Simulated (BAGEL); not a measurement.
# CH6GeSi (SMILES [CH3][Ge][SiH3]): UHF/STO-3G (density fitting with qzvpp-jkfit)

Aim: the vertical triplet–singlet gap of CH6GeSi at UHF/STO-3G (density fitting with qzvpp-jkfit), from 2 runs. 

Program for the calculation: BAGEL 1.2.2.

2 further runs of the same task are left out: 2 that didn't finish. Runs told in other sessions of the task aren't counted.

### Step 1. The structure to begin with

CH6GeSi: 9 atoms, total charge 0, spin state triplet. As SMILES, `[CH3][Ge][SiH3]`. The shape comes from GFN2-xTB, which is rough for such elements, and wasn't checked as a minimum.

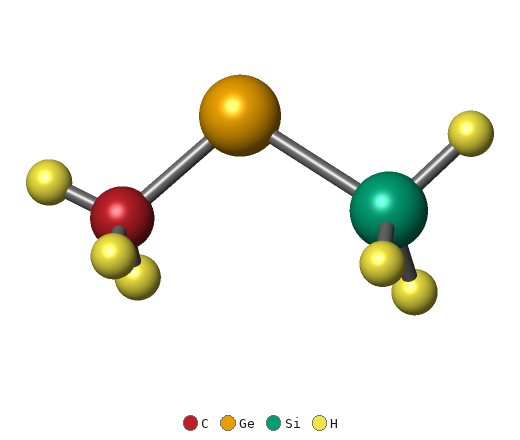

The structure, seen from a chosen angle (carbon red, germanium amber, silicon teal, hydrogen yellow).

### Step 2. A single-point energy at UHF/STO-3G (density fitting with qzvpp-jkfit)

input.json reads:

```json
{ "bagel" : [

{
  "title" : "molecule",
  "basis" : "sto-3g",
  "df_basis" : "qzvpp-jkfit",
  "angstrom" : true,
  "geometry" : [
    { "atom" : "C", "xyz" : [      -0.840690,       1.130930,      -1.101930 ] },
    { "atom" : "Ge", "xyz" : [       1.016250,       0.352610,      -0.827680 ] },
    { "atom" : "Si", "xyz" : [       0.862520,      -1.085900,       1.037050 ] },
    { "atom" : "H", "xyz" : [      -1.559740,       0.333250,      -1.284210 ] },
    { "atom" : "H", "xyz" : [      -0.883720,       1.817100,      -1.945050 ] },
    { "atom" : "H", "xyz" : [      -1.155220,       1.675470,      -0.212480 ] },
    { "atom" : "H", "xyz" : [       2.214950,      -1.617750,       1.191460 ] },
    { "atom" : "H", "xyz" : [      -0.096480,      -2.193260,       0.862290 ] },
    { "atom" : "H", "xyz" : [       0.442140,      -0.412450,       2.280550 ] }
  ]
},

{ "title" : "uhf", "nopen" : 2 },

{ "title" : "print", "file" : "orbitals.molden", "orbitals" : true }

]}
```

Run with:

```bash
$ BAGEL_NUM_THREADS=1 BAGEL input.json > input.out
```

Output:

```text
* using 1 threads per process

  ===============================================================
  ===============================================================

  *** Geometry ***

  { "atom" : "C", "xyz" : [     -1.588674,      2.137148,     -2.082346 ] },
  { "atom" : "Ge", "xyz" : [      1.920434,      0.666336,     -1.564089 ] },
  { "atom" : "Si", "xyz" : [      1.629927,     -2.052054,      1.959740 ] },
  { "atom" : "H", "xyz" : [     -2.947481,      0.629751,     -2.426805 ] },
  { "atom" : "H", "xyz" : [     -1.669989,      3.433821,     -3.675612 ] },
  { "atom" : "H", "xyz" : [     -2.183049,      3.166179,     -0.401529 ] },
  { "atom" : "H", "xyz" : [      4.185649,     -3.057104,      2.251533 ] },
  { "atom" : "H", "xyz" : [     -0.182321,     -4.144661,      1.629492 ] },
  { "atom" : "H", "xyz" : [      0.835524,     -0.779418,      4.309615 ] },

  Number of auxiliary basis functions:      577

  Since a DF basis is specified, we compute 2- and 3-index integrals:
    o Being stored without compression. Storage requirement is 0.007 GB

  Number of basis functions:       38
  Number of electrons      :       58

    * METHOD: MOLECULE                             0.24

  *** Open-shell HF ***

  === Nuclear Repulsion ===
   232.8577506003

      * DIIS with orbital gradients will be used.

  === UHF iteration (sto-3g) ===
      0      -2378.15667532          0.01110457           0.08
      1      -2378.19091706          0.00366252           0.08
      2      -2378.19590687          0.00169988           0.08
      3      -2378.19764556          0.00052869           0.08
      4      -2378.19795479          0.00018050           0.08
      5      -2378.19803540          0.00005386           0.09
      6      -2378.19804953          0.00001396           0.08
      7      -2378.19805020          0.00000656           0.08
      8      -2378.19805032          0.00000341           0.08
      9      -2378.19805037          0.00000061           0.08
     10      -2378.19805037          0.00000023           0.08
     11      -2378.19805038          0.00000015           0.08
     12      -2378.19805038          0.00000011           0.08
     13      -2378.19805038          0.00000004           0.08
     14      -2378.19805038          0.00000001           0.08
     15      -2378.19805038          0.00000000           0.08
    * SCF iteration converged.

    * S^2 (UHF) is 2.0053

    * Permanent dipole moment:
           (   -0.325959,    -0.062532,     0.202036) a.u.

    * METHOD: UHF                                  1.41

    * METHOD: PRINT                                0.00

  ===============================================================
```

Run time: 1.9 s. Hardware: 1 thread of Arm Neoverse V2, shared host; peak memory 0.083 GiB.

### Step 3. The singlet at the same level

hf.json reads:

```json
{ "bagel": [

{
  "title": "molecule",
  "basis": "sto-3g",
  "df_basis": "qzvpp-jkfit",
  "angstrom": true,
  "geometry": [
    { "atom": "C", "xyz": [      -0.840690,       1.130930,      -1.101930 ] },
    { "atom": "Ge", "xyz": [       1.016250,       0.352610,      -0.827680 ] },
    { "atom": "Si", "xyz": [       0.862520,      -1.085900,       1.037050 ] },
    { "atom": "H", "xyz": [      -1.559740,       0.333250,      -1.284210 ] },
    { "atom": "H", "xyz": [      -0.883720,       1.817100,      -1.945050 ] },
    { "atom": "H", "xyz": [      -1.155220,       1.675470,      -0.212480 ] },
    { "atom": "H", "xyz": [       2.214950,      -1.617750,       1.191460 ] },
    { "atom": "H", "xyz": [      -0.096480,      -2.193260,       0.862290 ] },
    { "atom": "H", "xyz": [       0.442140,      -0.412450,       2.280550 ] }
  ]
},

{
  "title": "hf"
},

{
  "title": "print",
  "file": "orbitals.molden",
  "orbitals": true
}

]}
```

Run with:

```bash
$ BAGEL_NUM_THREADS=1 BAGEL hf.json > hf.out
```

Output:

```text
* using 1 threads per process

  ===============================================================
  ===============================================================

  *** Geometry ***

  { "atom" : "C", "xyz" : [     -1.588674,      2.137148,     -2.082346 ] },
  { "atom" : "Ge", "xyz" : [      1.920434,      0.666336,     -1.564089 ] },
  { "atom" : "Si", "xyz" : [      1.629927,     -2.052054,      1.959740 ] },
  { "atom" : "H", "xyz" : [     -2.947481,      0.629751,     -2.426805 ] },
  { "atom" : "H", "xyz" : [     -1.669989,      3.433821,     -3.675612 ] },
  { "atom" : "H", "xyz" : [     -2.183049,      3.166179,     -0.401529 ] },
  { "atom" : "H", "xyz" : [      4.185649,     -3.057104,      2.251533 ] },
  { "atom" : "H", "xyz" : [     -0.182321,     -4.144661,      1.629492 ] },
  { "atom" : "H", "xyz" : [      0.835524,     -0.779418,      4.309615 ] },

  Number of auxiliary basis functions:      577

  Since a DF basis is specified, we compute 2- and 3-index integrals:
    o Being stored without compression. Storage requirement is 0.007 GB

  Number of basis functions:       38
  Number of electrons      :       58

    * METHOD: MOLECULE                             0.24

  *** RHF ***

  === Nuclear Repulsion ===
   232.8577506003

      * DIIS with orbital gradients will be used.

  === RHF iteration (sto-3g) ===
      0      -2378.19036500          0.00431811           0.04
      1      -2378.20507760          0.00112971           0.04
      2      -2378.20622647          0.00024621           0.04
      3      -2378.20628080          0.00005634           0.04
      4      -2378.20628393          0.00001732           0.04
      5      -2378.20628430          0.00000473           0.04
      6      -2378.20628432          0.00000256           0.04
      7      -2378.20628433          0.00000037           0.04
      8      -2378.20628433          0.00000006           0.04
      9      -2378.20628433          0.00000001           0.04
     10      -2378.20628433          0.00000000           0.04
    * SCF iteration converged.

    * Permanent dipole moment:
           (    0.205499,    -0.014652,    -0.059302) a.u.

    * METHOD: HF                                   0.54

    * METHOD: PRINT                                0.00

  ===============================================================
```

Wall time 1 s (1 thread of Arm Neoverse V2, shared host); peak memory 0.083 GiB.

### Step 4. What came out

At UHF/STO-3G (density fitting with qzvpp-jkfit):

```
                                        quantity           value
                           triplet: total energy  -2378.19805 Eh
                          triplet: dipole moment          0.99 D
                                   triplet: ⟨S²⟩           2.005
                           singlet: total energy  -2378.20628 Eh
                          singlet: dipole moment          0.54 D
                            singlet: HOMO energy        -5.19 eV
                            singlet: LUMO energy         4.57 eV
                          singlet: HOMO–LUMO gap         9.76 eV
vertical energy of the singlet above the triplet       -0.224 eV
```

In words: At this shape the singlet lies 0.22 eV (5.2 kcal/mol) below the triplet. In a minimal basis such a difference can be off by several eV, whatever the method.
